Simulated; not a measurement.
# VSi₂P₄ bilayer: how its atoms lie

VSi₂P₄ bilayer; a = 3.487 Å in the plane. This is the relaxed structure, by PBE+U with D4 dispersion.

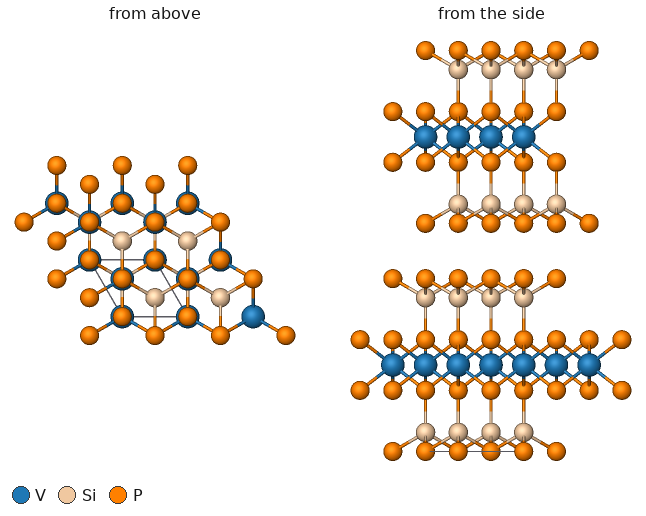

Two layers lie on one another. The gap between them, from the highest nuclei of one to the lowest of the next, measures 2.95 Å, and no bonds cross it. The closest atoms on its two sides are 3.57 Å apart. Around each V lie six P, at the corners of a trigonal prism, 2.42 Å away. Each Si has four P neighbours, 2.24–2.26 Å away, at the corners of a distorted tetrahedron. Seen from above, the lower neighbours of V hide right under the upper ones, as in any trigonal prism that stands upright.

The run (cell relaxation, PBE+U-D4, spin-polarised, VSi2P4, 14 atoms, k-mesh 12×12×1, cutoff 420 eV) took 43 min on 4 threads of Arm Neoverse V1, shared host.
